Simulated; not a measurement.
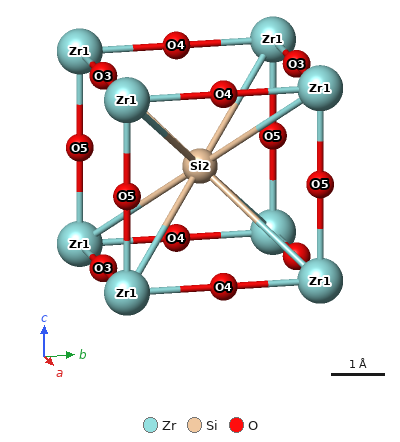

*The structure as given in the input (ball-and-stick view of the cell of the calculation, seen slightly off an axis; atoms are numbered from 1 in the order of the input).*

**Single-point calculation of ZrSiO₃**

- system: ZrSiO₃ (5 atoms in the cell)
- method: DFT, r2SCAN, plane waves, PAW, Ueff = 5 eV on Zr d, no spin polarisation

The structure is a generated one, with these elements put on the sites of a known structure type; it need not be a known phase. Figures and captions count atoms from 1; the log counts them from 0 in places.

### The input
```yaml
crystal:
  lattice:
    - [3.804336, 0.0, 0.0]
    - [0.0, 3.804336, 0.0]
    - [0.0, 0.0, 3.804336]
  atoms:
    - { symbol: Zr, position: [0.0, 0.0, 0.0] }
    - { symbol: Si, position: [0.5, 0.5, 0.5] }
    - { symbol: O, position: [0.5, 0.0, 0.0] }
    - { symbol: O, position: [0.0, 0.5, 0.0] }
    - { symbol: O, position: [0.0, 0.0, 0.5] }
  symmetry: { tolerance: 0.0003 }
kpoints:
  mp_grid: { grid: [5, 5, 5], shift: [0, 0, 0] }
magnetization:
  spin_polarized: false
scf:
  occupations: { method: fermi_dirac }
hamiltonian:
  pseudopotentials: { kind: paw }
  xc: r2scan
  hubbard: { sites: [{ species: Zr, l: d, u_eff: 5.0 }], double_counting: amf }
basis:
  ecutwfc: "350 eV"
output:
  forces: true
  stress: true
  eigenvalues: true
  write_density: true
  write_potential: true
  elf: true
  volumetric_format: npy
```

Launched with:
```bash
dft run input.yaml --threads 1 --pin off --max-ram 2560MiB --backend cpu --events-out ev --progress --plain --runs-dir out
```

### What the program printed
```
Warning: basis.ecutwfc = 350 eV is below the records' recommended 500 eV, and the density's cutoff is lower with it unless basis.ecutrho_ratio is high enough to keep the records' density cutoff: compare with a run at a higher cutoff
Zr: projections on atomic orbitals take those of the free atom [Ar 3d10] 4s2 4p6 4d2 5s2, of charge +0.00 (hamiltonian.pseudopotentials.projection_atoms); the dataset's partial waves leave at most 4.4e-6 of an orbital's norm unspanned inside its sphere
Si: projections on atomic orbitals take those of the free atom [Ne] 3s2 3p2, of charge +0.00 (hamiltonian.pseudopotentials.projection_atoms); the dataset's partial waves leave at most 6.1e-8 of an orbital's norm unspanned inside its sphere
O: projections on atomic orbitals take those of the free atom [He] 2s2 2p4, of charge +0.00 (hamiltonian.pseudopotentials.projection_atoms); the dataset's partial waves leave at most 1.9e-8 of an orbital's norm unspanned inside its sphere
Engine: dft, x86_64-unknown-linux-gnu
Pseudopotentials: kind: paw
Pseudopotential: Zr, paw, valence charge 12, recommended cutoff 500 eV (meta_gga), Zr.paw
Pseudopotential: Si, paw, valence charge 4, recommended cutoff 500 eV (meta_gga), Si.paw
Pseudopotential: O, paw, valence charge 6, recommended cutoff 500 eV (meta_gga), O.paw
Functional definition: r2SCAN
  parameter k0 = 0.174
  parameter k1 = 0.065
  parameter a1 = 4.9479
  exchange = r2scan_x(k0 = k0, k1 = k1, a1 = a1)
  correlation = r2scan_c
Crystal: 5 atoms, lattice volume = 55.060 Å³
Basis set: ecut = 350 eV, 799 PW (Γ), exchange–correlation on 96×96×96 points (64 copies of the dense FFT grid, shifted against one another)
Bands: 22, of which v1, the nominal top of the filled ones, is band 17 counted from 1 (16 counted from 0)
Symmetry: 48 space group operations
Space group: Pm-3m (ITA 221), of the structure as read, at distance tolerance 1.1e-3 Å
k-points: 10 of 125
Non-local potential: Zr, projectors of the file, l = 0: 3, l = 1: 2, l = 2: 2, l = 3: 2
Non-local potential: Si, projectors of the file, l = 0: 2, l = 1: 2, l = 2: 2
Non-local potential: O, projectors of the file, l = 0: 2, l = 1: 2, l = 2: 1
PAW form: soft (Blöchl's): semilocal exchange-correlation on the pseudo side does not see the compensation charge
PAW frozen core: Zr, regenerated for the run's functional (the file was generated under x = pbe(κ = 0.804, μ = 0.2195149727645171), c = pbe(β = 0.06672455060314922))
PAW frozen core: Si, regenerated for the run's functional (the file was generated under x = pbe(κ = 0.804, μ = 0.2195149727645171), c = pbe(β = 0.06672455060314922))
PAW frozen core: O, regenerated for the run's functional (the file was generated under x = pbe(κ = 0.804, μ = 0.2195149727645171), c = pbe(β = 0.06672455060314922))
PAW one-centre angular grid: Zr, 590 points (default); XC on 160 Gauss nodes
PAW one-centre angular grid: Si, 302 points (default); XC on 160 Gauss nodes
PAW one-centre angular grid: O, 302 points (default); XC on 160 Gauss nodes
Initial density: superposition of atomic densities (chi_scale 0.1, normalization cell, long waves of neutral atoms under a Hubbard term (reshape's long-wave potential 0.00 eV rms, cloud 2.41 Å wide))
Initial wavefunctions: pseudopotential atomic-orbital guess
Functional: x = r2scan, c = r2scan; τ floored in thin density (d = 2e-4 eV/Å³)
SCF iter   1: F=—  HF=-6541.681655 eV  |F-HF|=—  |Δ(HF+E_count)|=         —  Δρ=1.00e-1  dr2=8.52e0  dr2_τ=1.11e0  ethr=3.10e-3  ⟨swp⟩=5.1  Hψ=1014  notcnv=0
preconditioner: auto → Resta (q_TF=auto, 2.518 Å⁻¹)  ε∞=5.0  [insulator: Δε(μ)=2.818 eV  Ē_g=12.708 eV  σ=0.100 eV  W_gap=1.00  n_scr=18 (ndim 8)  ℏωp=25.5 eV  f_vac=0.000  D(μ)=0.00/eV (n_scr^D=0)  ε∞_Penn≈5.0]
SCF iter   2: F=—  HF=-6539.688454 eV  |F-HF|=—  |Δ(HF+E_count)|=    1.99e0  Δρ=4.87e-2  dr2=1.94e0  dr2_τ=1.05e-1  ethr=3.10e-3  ⟨swp⟩=3.0  Hψ=514  notcnv=0  defer=3
SCF iter   3: F=—  HF=-6539.194295 eV  |F-HF|=—  |Δ(HF+E_count)|=   4.94e-1  Δρ=1.50e-2  dr2=2.10e-1  dr2_τ=3.06e-2  ethr=3.10e-3  ⟨swp⟩=3.4  Hψ=499  notcnv=0  defer=2
SCF iter   4: F=—  HF=-6539.161973 eV  |F-HF|=—  |Δ(HF+E_count)|=   3.23e-2  Δρ=4.60e-3  dr2=5.65e-3  dr2_τ=1.01e-3  ethr=6.17e-4  ⟨swp⟩=2.7  Hψ=409  notcnv=0  defer=3
SCF iter   5: F=—  HF=-6539.163688 eV  |F-HF|=—  |Δ(HF+E_count)|=   1.71e-3  Δρ=1.17e-3  dr2=1.16e-3  dr2_τ=4.56e-5  ethr=1.66e-5  ⟨swp⟩=2.0  Hψ=370  notcnv=0  defer=3
SCF iter   6: F=—  HF=-6539.163566 eV  |F-HF|=—  |Δ(HF+E_count)|=   1.22e-4  Δρ=1.85e-4  dr2=1.39e-5  dr2_τ=1.67e-6  ethr=3.41e-6  ⟨swp⟩=2.1  Hψ=318  notcnv=0  defer=3
SCF iter   7: F=—  HF=-6539.163577 eV  |F-HF|=—  |Δ(HF+E_count)|=   1.08e-5  Δρ=5.97e-5  dr2=2.39e-6  dr2_τ=1.05e-7  ethr=4.10e-8  ⟨swp⟩=2.0  Hψ=322  notcnv=0  defer=3
SCF iter   8: F=-6539.163577 eV  HF=-6539.163577 eV  |F-HF|=6.54e-8  |Δ(HF+E_count)|=   4.31e-7  Δρ=1.02e-5  dr2=8.87e-8  dr2_τ=1.94e-9  ethr=2.94e-10  ⟨swp⟩=8.9  Hψ=1578  notcnv=0
SCF 1 converged in 8 iterations: F = -6539.163577 eV  dr2 = 8.87e-8
  greatest PAW one-centre occupation: 0.997 electrons in one spin orbital (limit 2), on the Zr atom at site 0 (counted from 0), in its partial waves of l = 1
```

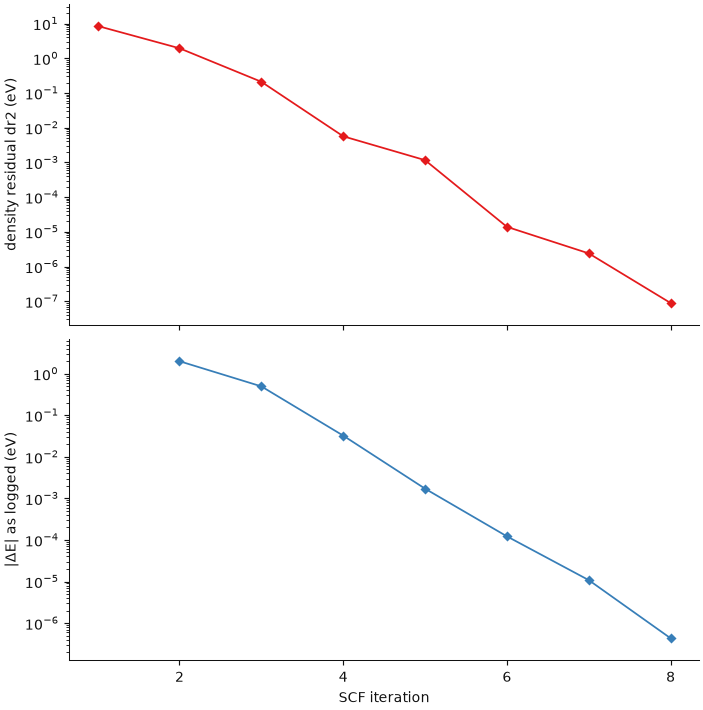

*Convergence of the self-consistent field: density residual dr2 and size of the energy change against the SCF iteration.*

The residual falls at every step.

```
SCF converged after 8 iterations
Free energy (F): -6539.163577 eV
Harris-Foulkes:  -6539.163577 eV  (|F-HF|=6.54e-8)
Internal energy: -6539.163571 eV  (E = F + TS)
E sigma→0 (E₀):  -6539.163574 eV
Entropy (-TS):   -0.000005 eV (-0.001 meV/atom)
Fermi energy:    11.267246 eV
--- Per-component energies (eV) ---
  E_band       = -71.137429
  E_kinetic    = 932.788876
  E_local      = -1998.237569  (includes V_loc(G=0)·N_el)
  E_nonlocal   = 241.555725
  E_hartree    = 749.935759
  E_xc         = -435.701572
  E_vxc        = -590.372552  (∫ρ·V_xc dr)
  E_hubbard    = -0.106754  (on-site DFT+U / exact-exchange correction)
  E_vhub       = -0.213514  (the Hubbard potential's part of the band-sum identity)
  E_paw        = -3968.990688  (= ΣΔE_a)
  E_vpaw       = -192.120862  (= ΣTr[D̂ρ^β])
  E_aug_tail   = 0.010056  (compensation charges beyond the density's cutoff)
  E_vtau       = 35.568913  (kinetic-family band-sum trace: ∫τ·v_τ [+ j·A + Jᵃ·Aᵃ] dr)
  E_ewald      = -2060.080407
  E_core_change = -0.336997  (= ΣΔE_core)
  E_smearing   = -0.000005  (= −TS)
  E_closure    = 0.000000  (closes the sum)
  Σ components = -6539.163577   (vs F -6539.163577, Δ=0.00e0)
DFT+U double counting: amf (around mean field; hamiltonian.hubbard.double_counting)
--- Forces (eV/Å), atoms counted from 1 ---
  atom   1  Zr    -0.00000000     0.00000000    -0.00000000
  atom   2  Si     0.00000000     0.00000000    -0.00000000
  atom   3  O     -0.00000000    -0.00000000     0.00000000
  atom   4  O      0.00000000     0.00000000     0.00000000
  atom   5  O      0.00000000    -0.00000000     0.00000000
  max |Σ_I F_I| component: 8.96e-30 eV/Å
--- Stress (GPa, compression-positive) ---
       61.334115       0.000000       0.000000
        0.000000      61.334115       0.000000
        0.000000       0.000000      61.334115
  P = ⅓ Tr σ = 61.3341 GPa (613.341 kbar)
--- Band table (eV; the first three rows and the last of 10) ---
  k-point 0: bands = ["-37.1403", "-15.1261", "-15.1261", "-15.1261", "-8.7966", "-8.5007", "-8.5007", "4.6592", "6.6274", "6.6274", "6.6274", "8.2894", "8.2894", "8.2894", "9.9894", "9.9894", "9.9894", "14.9130", "14.9130", "14.9130", "15.6146", "15.6146"]
  k-point 1: bands = ["-37.1345", "-15.5278", "-15.1168", "-15.1168", "-8.6720", "-8.4863", "-7.6246", "3.8218", "6.5660", "6.5660", "7.4459", "7.9754", "7.9754", "8.0419", "8.5447", "9.9634", "9.9634", "14.3344", "15.0329", "15.0527", "15.0527", "16.2225"]
  k-point 2: bands = ["-37.1265", "-16.0493", "-15.1017", "-15.1017", "-8.6016", "-8.4627", "-5.9697", "3.0337", "5.4026", "6.3499", "6.3499", "7.6870", "7.7329", "7.7329", "9.7677", "9.9494", "9.9494", "12.3673", "14.5371", "14.5371", "15.2463", "18.1627"]
  k-point 9: bands = ["-37.0921", "-15.9857", "-15.9830", "-15.9830", "-5.8570", "-5.8567", "-5.8567", "3.0207", "3.9445", "3.9445", "4.9974", "4.9974", "6.0159", "6.7174", "9.4207", "9.4207", "9.5329", "14.1563", "14.9679", "14.9679", "19.6269", "19.6579"]
Occupation matrices written to [file]
```

### File rho_z.tsv
```
# z_ang	rho[e/angstrom^3]
# format = dft-planar-average/11
# lattice	3.804336000	0.000000000	0.000000000
# lattice	0.000000000	3.804336000	0.000000000
# lattice	0.000000000	0.000000000	3.804336000
# sites	5
# site	40	0.000000000	0.000000000	0.000000000
# site	14	1.902168000	1.902168000	1.902168000
# site	8	1.902168000	0.000000000	0.000000000
# site	8	0.000000000	1.902168000	0.000000000
# site	8	0.000000000	0.000000000	1.902168000
0.000000	1.550165e0
0.158514	1.445091e0
0.317028	1.163741e0
0.475542	8.077080e-1
0.634056	5.048995e-1
0.792570	3.168978e-1
0.951084	2.331820e-1
1.109598	2.247667e-1
1.268112	2.678029e-1
1.426626	3.550048e-1
1.585140	4.675238e-1
1.743654	5.555774e-1
1.902168	5.856277e-1
2.060682	5.555774e-1
2.219196	4.675238e-1
2.377710	3.550048e-1
2.536224	2.678029e-1
2.694738	2.247667e-1
2.853252	2.331820e-1
3.011766	3.168978e-1
3.170280	5.048995e-1
3.328794	8.077080e-1
3.487308	1.163741e0
3.645822	1.445091e0
```

### File v_z.tsv
```
# z_ang	v_es[eV]	v_tot[eV]
# format = dft-planar-average/11
# xc	r2scan
# density_cutoff_ev	1400
# datasets	Zr=:simpson_from_first_knot:soft:shift=0	Si=:simpson_from_first_knot:soft:shift=0	O=:simpson_from_first_knot:soft:shift=0
# lattice	3.804336000	0.000000000	0.000000000
# lattice	0.000000000	3.804336000	0.000000000
# lattice	0.000000000	0.000000000	3.804336000
# sites	5
# site	40	0.000000000	0.000000000	0.000000000
# site	14	1.902168000	1.902168000	1.902168000
# site	8	1.902168000	0.000000000	0.000000000
# site	8	0.000000000	1.902168000	0.000000000
# site	8	0.000000000	0.000000000	1.902168000
0.000000	-5.594482e0	-2.195942e1
0.158514	-4.544832e0	-2.071405e1
0.317028	-1.683892e0	-1.701664e1
0.475542	2.272787e0	-1.150558e1
0.634056	6.470817e0	-5.401798e0
0.792570	9.076630e0	-1.303484e0
0.951084	9.993275e0	4.641530e-1
1.109598	9.970770e0	6.219431e-1
1.268112	8.524265e0	-1.451471e0
1.426626	5.931393e0	-4.921815e0
1.585140	3.343868e0	-8.262902e0
1.743654	1.425564e0	-1.063140e1
1.902168	7.009783e-1	-1.147352e1
2.060682	1.425564e0	-1.063140e1
2.219196	3.343868e0	-8.262902e0
2.377710	5.931393e0	-4.921815e0
2.536224	8.524265e0	-1.451471e0
2.694738	9.970770e0	6.219431e-1
2.853252	9.993275e0	4.641530e-1
3.011766	9.076630e0	-1.303484e0
3.170280	6.470817e0	-5.401798e0
3.328794	2.272787e0	-1.150558e1
3.487308	-1.683892e0	-1.701664e1
3.645822	-4.544832e0	-2.071405e1
```

### Key numbers

```json
{"quantity": "outcome", "value": "converged"}
{"quantity": "space group (tolerance 0.01 Å)", "value": "Pm-3m (221)"}
{"quantity": "electrons treated", "value": "34"}
{"quantity": "free energy", "value": "−6539.1636 eV"}
{"quantity": "Fermi energy", "value": "11.267 eV"}
{"quantity": "pressure", "value": "61.33 GPa"}
{"quantity": "largest force (length of the vector)", "value": "under 0.001 eV/Å"}
{"quantity": "hardware", "value": "1 thread of Intel Xeon @ 2.90GHz (Ice Lake), 16 GiB of memory available, shared host"}
{"quantity": "wall time", "value": "2.9 s"}
{"quantity": "peak memory", "value": "0.42 GiB"}
```

### Notes

Settings chosen away from the usual ones: hamiltonian.hubbard set to {"sites": [{"species": "Zr", "l": "d", "u_eff": 5.0}], "double_counting": "amf"}; basis.ecutwfc set to 350 eV (from 500). These settings are looser than, or depart from, a standard set-up, so the numbers are not reference values for this system. Warnings of the run: the cutoff is below the recommended one.
